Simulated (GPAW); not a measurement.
# Work function of CO/Cu(110) at several levels, part 3 of 3

Aim: the work function of both faces of CO/Cu(110), and its spread over functionals and bases.

GPAW 26.7.0; GPAW, PAW setups; slab in vacuum, relaxation (the session's first sound run).

So far, upper work function (eV): step 2 (relaxing the atoms, PBE, GPAW) 5.92; step 6 (self-consistent run: xc = "LDA") 6.27; step 7 (OptPBE vdW: xc = "optPBE-vdW", GPAW, PAW setups, GPAW) 6.15; step 8 (self-consistent run: xc = "RPBE") 5.78; step 9 (real-space grid: mode = "fd", PBE, GPAW) 5.94.

### 10. Atomic orbitals: mode = "lcao" (continued)

The electrostatic potential energy of an electron (without an applied field's), less the Fermi level, planar mean oscillates, so the rows of the table below give means over windows of 1.27 Å about each position, cut where the curve ends. Its maxima inside the range that stand out by 2 % of the span (Å: eV): 8.6: -5.12, 9.9: -5.38, 11.2: -5.56, 12.5: -4.45, 13.8: -4.19, 15.0: -0.518. Its minima: 8.0: -10.6, 9.3: -11.3, 10.6: -11.4, 11.8: -11.2, 13.2: -11.1, 14.4: -9.57, 15.5: -6.83.

Table of electrostatic potential energy of an electron (without an applied field's), less the Fermi level, planar mean by z; means over each step:

| z (Å) | electrostatic potential energy of an electron (without an applied field's), less the Fermi level, planar mean (eV) |
| --- | --- |
| 0.64 | 4.01 |
| 1.91 | 3.98 |
| 3.17 | 3.98 |
| 4.45 | 3.98 |
| 5.71 | 3.90 |
| 6.98 | 1.22 |
| 8.26 | -7.65 |
| 9.53 | -8.24 |
| 10.79 | -8.39 |
| 12.06 | -7.83 |
| 13.33 | -7.74 |
| 14.61 | -4.83 |
| 15.88 | -0.429 |
| 17.15 | 5.29 |
| 18.42 | 5.33 |
| 19.69 | 5.33 |
| 20.96 | 5.33 |
| 22.23 | 5.33 |

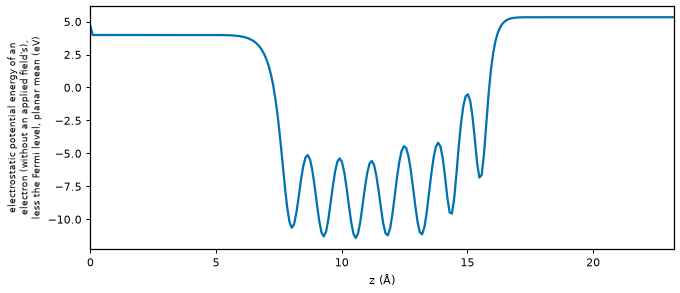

Electrostatic potential energy of an electron (without an applied field's), less the Fermi level, planar mean, plotted against z.

The upper face's work function is 5.330 eV, against 5.920 eV in the first plane-wave PBE run at this geometry.

### 11. Cost and result by level

Times are for 1 thread of Arm Neoverse V1, shared host. The runs compared:

| no. | run | upper work function (eV) | lower work function (eV) | time | memory (GiB) |
| --- | --- | --- | --- | --- | --- |
| 1 | pw | 5.920 | 4.397 | 6.3 min | 0.41 |
| 2 | vdW DF2 | 6.387 | 4.864 | 18 min | 0.58 |
| 3 | revPBE | 5.784 | 4.239 | 7.6 min | 0.41 |
| 4 | LDA | 6.268 | 4.744 | 6 min | 0.41 |
| 5 | optPBE vdW | 6.148 | 4.589 | 6.2 min | 0.58 |
| 6 | RPBE | 5.783 | 4.218 | 7.9 min | 0.41 |
| 7 | fd | 5.935 | 4.391 | 23 min | 1.7 |
| 8 | lcao | 5.330 | 3.984 | 5.9 min | 0.35 |

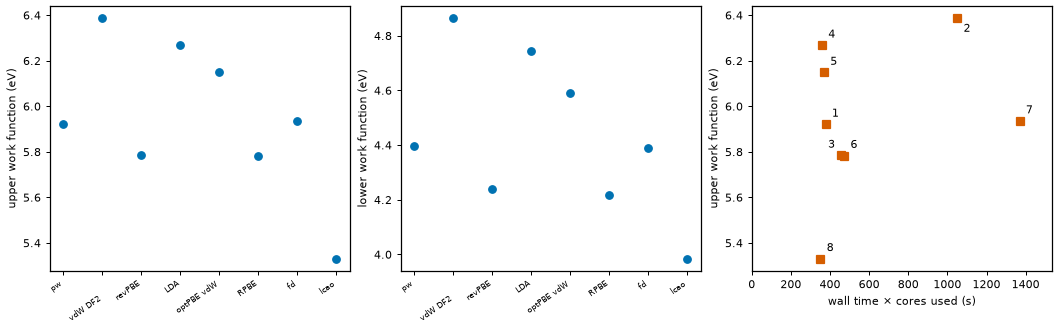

The series as plots; the last panel sets the first result against cost, with the runs numbered as in the table.

### 12. Side by side

Results and costs are gathered.

This step: comparison of work functions, dipole and cost (GPAW 26.7.0).

Ladder, by row:

| step | code | work function, upper (eV) | work function, lower (eV) | dipole (e Å) | wall time (s) | peak memory (GiB) | threads |
| --- | --- | --- | --- | --- | --- | --- | --- |
| pw | GPAW | 5.92 | 4.397 | -0.07783 | 377.8 | 0.41 | 1 |
| vdW-DF2 | GPAW | 6.387 | 4.864 | -0.07774 | 1051 | 0.58 | 1 |
| revPBE | GPAW | 5.784 | 4.239 | -0.0789 | 457.7 | 0.41 | 1 |
| LDA | GPAW | 6.268 | 4.744 | -0.07781 | 359.3 | 0.41 | 1 |
| optPBE-vdW | GPAW | 6.148 | 4.589 | -0.07967 | 369.6 | 0.58 | 1 |
| RPBE | GPAW | 5.783 | 4.218 | -0.07994 | 472.6 | 0.41 | 1 |
| fd | GPAW | 5.935 | 4.391 | -0.07863 | 1369 | 1.72 | 1 |
| lcao | GPAW | 5.33 | 3.984 | -0.06855 | 351.2 | 0.35 | 1 |

### 13. A changed run

One more run, with changed settings.

This step: GPAW, PAW setups; slab in vacuum (GPAW 26.7.0).

run.py reads:

```python
import json
import numpy as np
from ase import Atoms
from gpaw import GPAW, PW

slab = Atoms(
    ['Cu', 'Cu', 'Cu', 'Cu', 'Cu', 'C', 'O'],
    positions=[
        [0.00000, 0.00000, 8.00000],
        [1.80500, 1.27633, 9.27633],
        [0.00000, 0.00000, 10.55266],
        [1.80500, 1.27633, 11.81021],
        [0.00000, -0.00000, 13.17848],
        [1.80500, -0.00000, 14.35388],
        [1.80500, -0.00000, 15.52093]],
    cell=[[3.61, 0.0, 0.0], [0.0, 2.55266, 0.0], [0.0, 0.0, 23.29893]],
    pbc=[True, True, False])

slab.calc = GPAW(mode=PW(500), xc='PBE', kpts={'size': (9, 12, 1), 'gamma': True},
                 occupations={'name': 'fermi-dirac', 'width': 0.1}, nbands='80%',
                 convergence={'density': 1e-05}, maxiter=100,
                 poissonsolver={'dipolelayer': 'xy'},
                 symmetry={'tolerance': 1e-3}, txt='slab.txt')
result = {}
energy = slab.get_potential_energy()
fermi = slab.calc.get_fermi_level()
v = slab.calc.get_electrostatic_potential().mean((0, 1)) - fermi
n = slab.calc.get_pseudo_density().mean((0, 1))
L = slab.cell[2, 2]
z = np.arange(len(v)) * L / len(v)
low, high = slab.positions[:, 2].min(), slab.positions[:, 2].max()
below, above = np.interp([low - 5.8, high + 5.8], z, v)
slopes = [np.interp(x, z, np.gradient(v, z)) for x in (low - 5.8, high + 5.8)]
eps = np.array([[slab.calc.get_eigenvalues(k, s) for k in range(len(slab.calc.get_ibz_k_points()))]
                for s in range(slab.calc.get_number_of_spins())]) - fermi
top, bottom = eps[eps < 0].max(), eps[eps > 0].min()
dipole = slab.get_dipole_moment()[2]
print(f'energy {energy:.4f} eV, Fermi level {fermi:.4f} eV, dipole {dipole:.5f} e A')
print(f'potential 5.8 A off the faces, from the Fermi level: lower {below:.4f} eV, upper {above:.4f} eV')
print(f'slope of the potential there: lower {slopes[0]:.5f}, upper {slopes[1]:.5f} eV/A')
print(f'nearest levels on the mesh: {top:.4f} and {bottom:.4f} eV')
print('magnetic moment', round(slab.get_magnetic_moment(), 3))
result.update(energy=energy, fermi=fermi, dipole=dipole, below=below, above=above, slopes=slopes, edges=[top, bottom],
              z=z.tolist(), v=v.tolist(), n=n.tolist(), positions=slab.positions.tolist(),
              forces=slab.get_forces(apply_constraint=False).tolist(), moments=slab.get_magnetic_moments().tolist())
json.dump(result, open('result.json', 'w'))
```

Launch:

```console
OMP_NUM_THREADS=1 OPENBLAS_NUM_THREADS=1 python run.py
```

Log:

```text
ValueError: Too few bands!  Electrons: 65.0, bands: 80%
```

Run time: 1 s. Hardware: 1 thread of Arm Neoverse V1, shared host; peak memory 0.1 GiB.

The input was rejected at the start.

The program's message: “ValueError: Too few bands! Electrons: 65.0, bands: 80%”

The change that led to it: nbands = "80 % of the filled bands".

### 14. Outcome

```
work function, upper and lower face : 5.920 and 4.397 eV
dipole along the normal             : -0.0778 e Å
```

With plane waves and PBE the work function is 5.92 eV on the upper face and 4.40 eV on the lower. The two faces differ by 1.5 eV, the step that the slab's dipole makes (e p/(ε0 A) gives 1.5 eV), so the dipole layer is needed. Over the sound runs of the table the upper face's work function spans 5.330 (lcao) to 6.387 eV (vdW-DF2). Atomic orbitals miss the plane-wave value by -0.59 eV, since they describe the tail of the density in the vacuum poorly. The cell of 9.22 Å² holds one CO, started on one chosen site; other sites and coverages weren't tried. The in-plane lattice was kept as typed, which isn't the functional's own and leaves some strain; spin-orbit coupling and temperature are left out.

[Logs are printed without paths, hosts, clocks, repeated set-up lines and the standing remarks that a program may print on its own settings, such as how far it seeks lower states.]

[Hosts, paths, dates, database ids (printed as entryN), source tags and the programs' standing remarks are cut or masked in the printed files.]
